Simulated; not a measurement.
## C₂H₉B: nudged elastic band

- system: C₂H₉B
- method: RKS B3LYP-D4/6-31G*

One setting was made poor on purpose. It belongs to a series of runs on one base structure; here: band between the two ends. Figures and captions count atoms from 1; the log counts them from 0 in places.

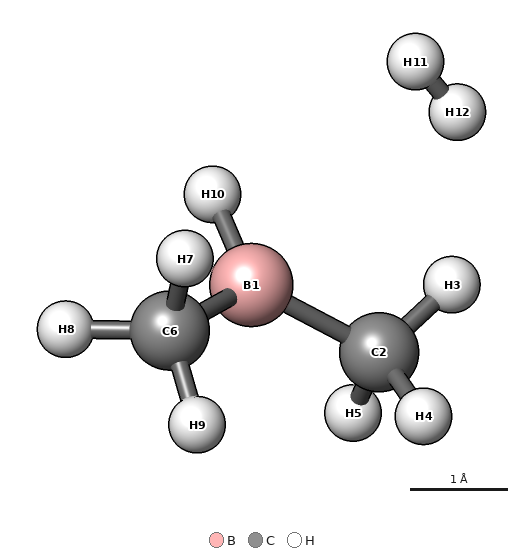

Figure 1. The input geometry (ball-and-stick view, seen at a tilt; atoms are numbered from 1 in the order of the input). Bond lengths as drawn: B–C 1.57 Å, B–H 1.20 Å, C–H 1.10 Å and H–H 0.74 Å.

Key numbers

```csv
quantity,value
outcome,converged
"highest image above the start",1.020 eV
"highest image above the end",1.293 eV
hardware,"1 thread of AMD EPYC (Zen 5), 32 GiB of memory available, shared host"
wall time,88 s
peak memory,0.14 GiB
```

Remarks

A deliberately poor setting: straight start. Whether the highest image is a saddle point, and of what order, was not checked.

Input file
```yaml
crystal:
  periodic: [false, false, false]
  atoms:
    - { symbol: B, position_ang: [0.107418, 0.333566, 0.242953] }
    - { symbol: C, position_ang: [0.124334, 0.420491, 1.808646] }
    - { symbol: H, position_ang: [-0.731508, -0.07415, 2.283542] }
    - { symbol: H, position_ang: [1.052426, 0.078911, 2.281437] }
    - { symbol: H, position_ang: [0.014775, 1.490715, 2.059218] }
    - { symbol: C, position_ang: [1.396657, 0.163071, -0.633776] }
    - { symbol: H, position_ang: [1.38962, -0.873362, -1.012912] }
    - { symbol: H, position_ang: [1.387385, 0.794471, -1.531334] }
    - { symbol: H, position_ang: [2.343727, 0.305041, -0.100736] }
    - { symbol: H, position_ang: [-0.952622, 0.42057, -0.320497] }
    - { symbol: H, position_ang: [-0.563286, -2.962397, 0.321774] }
    - { symbol: H, position_ang: [-0.444627, -2.669027, 0.993785] }
basis:
  gaussian: { orbitals: "6-31G*" }
hamiltonian:
  xc: b3lyp
  dispersion: d4
neb:
  order_check: false
  images: 5
  f_tol: 0.05
  max_iterations: 60
  initial_path: linear
  final_atoms:
    - { symbol: B, position_ang: [-0.12558354, -0.42356421, -0.73491608] }
    - { symbol: C, position_ang: [0.00512505, -0.22036607, 2.45946636] }
    - { symbol: H, position_ang: [-0.49010806, -0.21983408, 3.43504916] }
    - { symbol: H, position_ang: [1.08711362, -0.30556753, 2.59492582] }
    - { symbol: H, position_ang: [-0.22566891, 0.71309508, 1.93798256] }
    - { symbol: C, position_ang: [1.38230746, -0.03890679, -0.85602137] }
    - { symbol: H, position_ang: [2.07314381, -0.75853269, -0.40342366] }
    - { symbol: H, position_ang: [1.59559631, -0.05705414, -1.94160411] }
    - { symbol: H, position_ang: [1.62767139, 0.97284219, -0.5160805] }
    - { symbol: H, position_ang: [-0.98374027, 0.41153228, -0.77193657] }
    - { symbol: H, position_ang: [-0.46460401, -1.57239117, -0.68856142] }
    - { symbol: H, position_ang: [-0.35695385, -1.07335286, 1.87721982] }
```

Command:
```bash
dft run input.yaml --threads 1 --pin off --max-ram 2048MiB --backend cpu --events-out ev --progress --plain --runs-dir out
```

The program's output
```
Engine: dft, x86_64-unknown-linux-gnu
Functional definition: B3LYP
  parameter a0 = 0.2
  parameter ax = 0.72
  parameter ac = 0.81
  exchange = (1 - a0 - ax)*slater_x + ax*b88_x + a0*exact_x
  correlation = (1 - ac)*vwn_rpa_c + ac*lyp_c
806 factors; integrals over basis functions are off by at most 4.5e-4 eV
mean field evaluation 1: about -2889.9689 eV, gradient 5.4e1 eV
mean field evaluation 2: about -2888.3045 eV, gradient 5.7e1 eV
mean field evaluation 4: about -2896.7739 eV, gradient 4.7e-1 eV
mean field evaluation 8: about -2896.7676 eV, gradient 1.1e-2 eV
mean field -2896.76764444 eV, -106.4542474336 hartree, gradient 2.4e-5 eV, S^2 0.000000; 0 other end points of the search recorded, 0 dependent functions left out
the calculation of the forces begins
reference -2896.76785274 eV, -106.4542550884 hartree; 13, 13 occupied and 50, 50 virtual orbitals, 806 factors
806 factors; integrals over basis functions are off by at most 4.9e-4 eV
mean field evaluation 16: about -2897.0546 eV, gradient 2.0e0 eV
mean field -2897.05871069 eV, -106.4649439208 hartree, gradient 2.9e-5 eV, S^2 0.000000; 0 other end points of the search recorded, 0 dependent functions left out
[... from here on the field's lines of each further geometry are left out, up to the last ...]
NEB iter   1: max|band force component| = 7.686e0 eV/Å  barrier→ = 7.8001 eV  barrier← = 8.0729 eV  Δτ_max = 0.2000 Å  (165 SCF iters)
NEB iter   2: max|band force component| = 3.326e0 eV/Å  barrier→ = 4.7674 eV  barrier← = 5.0402 eV  Δτ_max = 0.2000 Å  (135 SCF iters)
NEB iter   3: max|band force component| = 6.073e0 eV/Å  barrier→ = 3.3626 eV  barrier← = 3.6354 eV  Δτ_max = 0.1011 Å  (132 SCF iters)
NEB iter   4: max|band force component| = 2.754e0 eV/Å  barrier→ = 2.4658 eV  barrier← = 2.7385 eV  Δτ_max = 0.2000 Å  (124 SCF iters)
NEB iter   5: max|band force component| = 2.710e0 eV/Å  barrier→ = 1.7032 eV  barrier← = 1.9760 eV  Δτ_max = 0.2000 Å  (123 SCF iters)
NEB iter   6: max|band force component| = 1.721e0 eV/Å  barrier→ = 1.1940 eV  barrier← = 1.4668 eV  Δτ_max = 0.1980 Å  (116 SCF iters)
NEB iter   7: max|band force component| = 1.206e0 eV/Å  barrier→ = 0.8432 eV  barrier← = 1.1160 eV  Δτ_max = 0.0980 Å  (116 SCF iters)
NEB iter   8: max|band force component| = 6.957e-1 eV/Å  barrier→ = 0.6456 eV  barrier← = 0.9183 eV  CI = image 3  Δτ_max = 0.2000 Å  (113 SCF iters)
NEB iter   9: max|band force component| = 8.645e-1 eV/Å  barrier→ = 0.9152 eV  barrier← = 1.1880 eV  CI = image 3  Δτ_max = 0.1421 Å  (119 SCF iters)
NEB iter  10: max|band force component| = 1.907e0 eV/Å  barrier→ = 1.1277 eV  barrier← = 1.4005 eV  CI = image 3  Δτ_max = 0.0685 Å  (115 SCF iters)
NEB iter  11: max|band force component| = 1.178e0 eV/Å  barrier→ = 1.0785 eV  barrier← = 1.3513 eV  CI = image 3  Δτ_max = 0.0411 Å  (111 SCF iters)
NEB iter  12: max|band force component| = 1.960e-1 eV/Å  barrier→ = 1.0292 eV  barrier← = 1.3019 eV  CI = image 3  Δτ_max = 0.0597 Å  (109 SCF iters)
NEB iter  13: max|band force component| = 7.896e-2 eV/Å  barrier→ = 1.0255 eV  barrier← = 1.2983 eV  CI = image 3  Δτ_max = 0.0674 Å  (107 SCF iters)
NEB iter  14: max|band force component| = 6.297e-2 eV/Å  barrier→ = 1.0225 eV  barrier← = 1.2953 eV  CI = image 3  Δτ_max = 0.1002 Å  (111 SCF iters)
NEB iter  15: max|band force component| = 2.362e-1 eV/Å  barrier→ = 1.0204 eV  barrier← = 1.2932 eV  CI = image 3  Δτ_max = 0.0503 Å  (108 SCF iters)
NEB iter  16: max|band force component| = 2.153e-1 eV/Å  barrier→ = 1.0201 eV  barrier← = 1.2929 eV  CI = image 3  Δτ_max = 0.0504 Å  (111 SCF iters)
NEB iter  17: max|band force component| = 1.228e-1 eV/Å  barrier→ = 1.0201 eV  barrier← = 1.2929 eV  CI = image 3  Δτ_max = 0.0501 Å  (106 SCF iters)
NEB iter  18: max|band force component| = 6.850e-2 eV/Å  barrier→ = 1.0201 eV  barrier← = 1.2928 eV  CI = image 3  Δτ_max = 0.0504 Å  (104 SCF iters)
the calculation of the forces begins
reference -2897.02659439 eV, -106.4637636686 hartree; 13, 13 occupied and 50, 50 virtual orbitals, 806 factors
806 factors; integrals over basis functions are off by at most 4.5e-4 eV
mean field -2895.71840025 eV, -106.4156884207 hartree, gradient 4.1e-5 eV, S^2 0.000000; 1 other end points of the search recorded, 0 dependent functions left out
the calculation of the forces begins
reference -2895.71859151 eV, -106.4156954496 hartree; 13, 13 occupied and 50, 50 virtual orbitals, 806 factors
NEB iter  19: max|band force component| = 2.439e-2 eV/Å  barrier→ = 1.0201 eV  barrier← = 1.2928 eV  CI = image 3  Δτ_max = 0.0000 Å  (211 SCF iters)
```

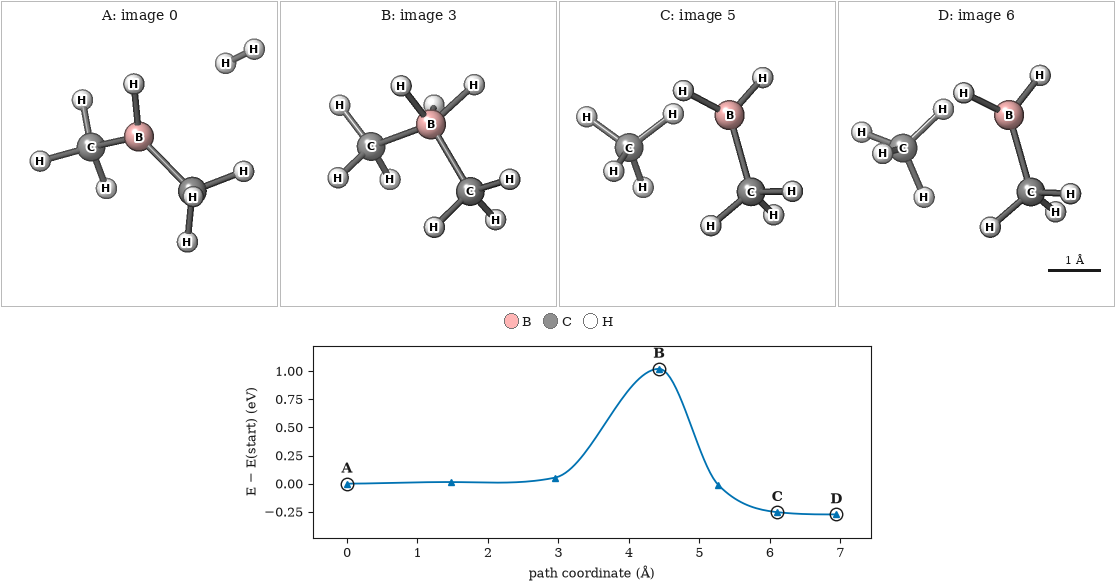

Figure 2. Images of the last band (counted from 0; ball-and-stick, seen at a tilt) above the energy along the path; the line is a cubic interpolation that uses the forces. The highest image is number 3, 1.020 eV above the start and 1.293 eV above the end (the climbing image); the end lies 0.273 eV below the start. The path is 6.94 Å long. The band converged in 19 iterations.

```
Total energy: -2895.97538634 eV, -106.4251324853 hartree
Atom 0 at    -0.086973    -0.189270     0.109630 Å, force    -0.001361    -0.000732     0.003089 eV/Å
Atom 1 at     0.109384    -0.256833     1.876309 Å, force    -0.000456    -0.000125    -0.002543 eV/Å
Atom 2 at    -0.790203    -0.406214     2.481557 Å, force    -0.000033     0.000401     0.000147 eV/Å
Atom 3 at     0.917919    -0.890875     2.256162 Å, force    -0.000070     0.000003     0.000083 eV/Å
Atom 4 at     0.422132     0.783263     1.995192 Å, force     0.000242     0.000155     0.000399 eV/Å
Atom 5 at     1.329521     0.060130    -0.583374 Å, force     0.000661     0.000859    -0.000215 eV/Å
Atom 6 at     2.086777    -0.682976    -0.300845 Å, force    -0.000291    -0.000496     0.000095 eV/Å
Atom 7 at     1.255180     0.049039    -1.677165 Å, force    -0.000356    -0.000256     0.000178 eV/Å
Atom 8 at     1.726958     1.044668    -0.301194 Å, force     0.000432    -0.000437    -0.000010 eV/Å
Atom 9 at    -1.053132     0.489992    -0.079823 Å, force    -0.000622    -0.000175    -0.000221 eV/Å
Atom 10 at    -0.500067    -1.370205    -0.211258 Å, force     0.000648     0.000520    -0.000436 eV/Å
Atom 11 at    -0.293197    -1.202820     0.826910 Å, force     0.001206     0.000283    -0.000567 eV/Å
Dipole moment:     0.015556    -0.185503     0.272652 e Å
this run last wrote the band of iteration 19 to [file]
```

The last band as extended XYZ (Å, eV, eV/Å)
```
12
Properties=species:S:1:pos:R:3:forces:R:3 image=0 energy=-2896.99526
B     0.1074    0.3336    0.2430    0.0075   0.0231  -0.0022
C     0.1243    0.4205    1.8086    0.0007  -0.0084  -0.0002
H    -0.7315   -0.0741    2.2835   -0.0050  -0.0027   0.0049
H     1.0524    0.0789    2.2814   -0.0002  -0.0014  -0.0014
H     0.0148    1.4907    2.0592   -0.0005   0.0053  -0.0004
C     1.3967    0.1631   -0.6338   -0.0039  -0.0042   0.0022
H     1.3896   -0.8734   -1.0129    0.0028  -0.0044  -0.0038
H     1.3874    0.7945   -1.5313   -0.0006   0.0010  -0.0023
H     2.3437    0.3050   -0.1007   -0.0005  -0.0012   0.0017
H    -0.9526    0.4206   -0.3205   -0.0012  -0.0076   0.0014
H    -0.5633   -2.9624    0.3218    0.0001  -0.0007  -0.0008
H    -0.4446   -2.6690    0.9938    0.0008   0.0013   0.0009
12
Properties=species:S:1:pos:R:3:forces:R:3 image=1 energy=-2896.98088
B     0.1381    0.3889    0.3166   -0.0098  -0.0188   0.0076
C     0.2235    0.3741    1.8852    0.0045   0.0070  -0.0108
H    -0.5408   -0.2932    2.3091    0.0005  -0.0011  -0.0015
H     1.1995    0.0974    2.3003   -0.0029  -0.0018   0.0039
H    -0.0384    1.3742    2.2656    0.0015  -0.0001   0.0045
C     1.3910    0.1160   -0.5897    0.0116   0.0240   0.0013
H     1.8200   -0.8690   -0.3503   -0.0044  -0.0017   0.0028
H     1.2174    0.1642   -1.6688   -0.0043  -0.0065   0.0001
H     2.1866    0.8349   -0.3369    0.0009  -0.0048  -0.0046
H    -0.9298    0.6389   -0.1781    0.0025   0.0007  -0.0029
H    -0.8821   -2.6490   -0.1314    0.0006   0.0032  -0.0005
H    -0.6606   -2.7494    0.5705   -0.0005  -0.0001   0.0002
12
Properties=species:S:1:pos:R:3:forces:R:3 image=2 energy=-2896.94137
B     0.0933    0.2159    0.3448    0.0223   0.0332   0.0232
C     0.1699    0.0674    1.9090    0.0189   0.0265  -0.0016
H    -0.7752   -0.2178    2.3848    0.0019   0.0108  -0.0091
H     0.9688   -0.5931    2.2674    0.0025   0.0181  -0.0023
H     0.4060    1.0761    2.2889   -0.0036   0.0233   0.0473
C     1.3665    0.0923   -0.5677    0.0029   0.0065   0.0036
H     2.1209   -0.6121   -0.1972    0.0002   0.0117   0.0053
H     1.1571   -0.1233   -1.6213   -0.0122  -0.0036   0.0100
H     1.8418    1.0888   -0.5502    0.0184   0.0121  -0.0247
H    -0.9425    0.5795   -0.1457    0.0107   0.0301   0.0009
H    -0.6898   -2.0786   -0.2286   -0.0253  -0.0707  -0.0110
H    -0.5925   -2.0672    0.5080   -0.0367  -0.0981  -0.0416
12
Properties=species:S:1:pos:R:3:forces:R:3 image=3 energy=-2895.97519
B    -0.0870   -0.1893    0.1096   -0.0014  -0.0007   0.0031
C     0.1094   -0.2568    1.8763   -0.0005  -0.0001  -0.0025
H    -0.7902   -0.4062    2.4816    0.0000   0.0004   0.0001
H     0.9179   -0.8909    2.2562   -0.0001   0.0000   0.0001
H     0.4221    0.7833    1.9952    0.0002   0.0002   0.0004
C     1.3295    0.0601   -0.5834    0.0007   0.0009  -0.0002
H     2.0868   -0.6830   -0.3008   -0.0003  -0.0005   0.0001
H     1.2552    0.0490   -1.6772   -0.0004  -0.0003   0.0002
H     1.7270    1.0447   -0.3012    0.0004  -0.0004   0.0000
H    -1.0531    0.4900   -0.0798   -0.0006  -0.0002  -0.0002
H    -0.5001   -1.3702   -0.2113    0.0006   0.0005  -0.0004
H    -0.2932   -1.2028    0.8269    0.0012   0.0003  -0.0006
12
Properties=species:S:1:pos:R:3:forces:R:3 image=4 energy=-2897.00526
B    -0.1626   -0.2113   -0.3031   -0.0660  -0.0464  -0.3505
C     0.0844   -0.4444    2.0718   -0.0183  -0.1135   0.1714
H    -0.7844   -0.4907    2.7276    0.0122  -0.0221   0.2186
H     0.9314   -1.0118    2.4579    0.0272  -0.0285   0.1985
H     0.3770    0.5956    1.9258   -0.0557  -0.1031  -0.0966
C     1.3392    0.1126   -0.6376    0.0010   0.0204  -0.0593
H     2.0404   -0.6821   -0.3537   -0.0314   0.0017  -0.0295
H     1.3754    0.1727   -1.7364    0.0927   0.0384  -0.0634
H     1.7170    1.0655   -0.2508   -0.0354   0.0134  -0.0074
H    -0.9934    0.6324   -0.1355    0.0348   0.0681  -0.0743
H    -0.5721   -1.3183   -0.5293   -0.0388  -0.0037  -0.2255
H    -0.2279   -0.9922    1.1554    0.0778   0.1754   0.3180
12
Properties=species:S:1:pos:R:3:forces:R:3 image=5 energy=-2897.24822
B    -0.1538   -0.1308   -0.6120    0.0000   0.0053  -0.0307
C     0.0326   -0.5653    2.3055   -0.0041  -0.0078   0.0252
H    -0.7552   -0.5746    3.0623    0.0066  -0.0018   0.0367
H     0.9213   -1.0818    2.6764    0.0022  -0.0005   0.0244
H     0.2867    0.4676    2.0576   -0.0075  -0.0082   0.0104
C     1.3739    0.1682   -0.7499    0.0024   0.0037  -0.0123
H     2.0200   -0.6692   -0.4625   -0.0033  -0.0005  -0.0117
H     1.5446    0.3191   -1.8313    0.0134   0.0077  -0.0126
H     1.7155    1.0806   -0.2499   -0.0026   0.0000  -0.0064
H    -0.9471    0.7374   -0.3864    0.0019   0.0065  -0.0271
H    -0.5790   -1.2294   -0.8364    0.0003   0.0038  -0.0259
H    -0.3352   -1.0939    1.4188   -0.0093  -0.0084   0.0300
12
Properties=species:S:1:pos:R:3:forces:R:3 image=6 energy=-2897.26803
B    -0.1161    0.0016   -0.7379    0.0017  -0.0048   0.0006
C    -0.0430   -0.6619    2.3953    0.0120   0.0055   0.0161
H    -0.5589   -0.8427    3.3430    0.0122   0.0045  -0.0208
H     1.0103   -0.9412    2.4893   -0.0251   0.0080  -0.0020
H    -0.1185    0.3994    2.1410    0.0001  -0.0187   0.0051
C     1.4349    0.1734   -0.7733    0.0013   0.0002   0.0021
H     1.9988   -0.7351   -0.5352    0.0003  -0.0005  -0.0014
H     1.6724    0.4087   -1.8281    0.0001  -0.0003  -0.0003
H     1.8185    1.0118   -0.1823   -0.0010  -0.0001   0.0002
H    -0.8394    0.9364   -0.5425   -0.0019   0.0040  -0.0002
H    -0.6230   -1.0547   -0.9912   -0.0008   0.0009  -0.0008
H    -0.5118   -1.2679    1.6138    0.0009   0.0013   0.0013
```
